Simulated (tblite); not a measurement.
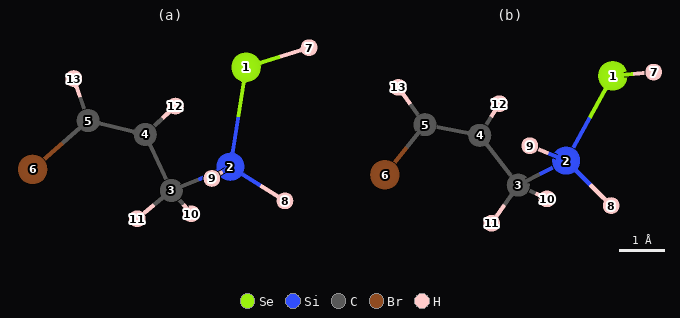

The structure of C3H7BrSeSi before (left) and after (right) a relaxation, at one scale.

Style: ball-and-stick. Shown at a tilt.

All numbers below come from tblite, GFN2-xTB geometry optimisation, gas phase. 

**Describe what moved and what it gained.**

The energy falls by 0.495 eV in 133 geometry steps. The largest move after the best rigid fit is that of H9, 0.91 Å. Largest moves by element: H 0.91 Å, Se 0.73 Å, Br 0.54 Å, C 0.34 Å, Si 0.17 Å. Some distances before and after: Se1–H7 1.526 → 1.430 Å, Si2–C3 1.844 → 1.913 Å, C3–C4 1.510 → 1.481 Å, C3–H10 1.118 → 1.090 Å. Bond angles that change, for instance: Si2–Se1–H7 113.3° → 95.9°, C4–C5–H13 115.8° → 124.3°, Br6–C5–H13 120.5° → 112.8°. Among other motions, groups turn about Si2–C3 by about 40°, C3–C4 by about 25°.

Time and hardware: the GFN2-xTB geometry optimisation behind this (13 atoms in its input) took 0.95 s (wall time) on one thread of Arm Neoverse V1, with a peak memory of 0.18 GiB. The host was shared with other jobs, which can slow a run.
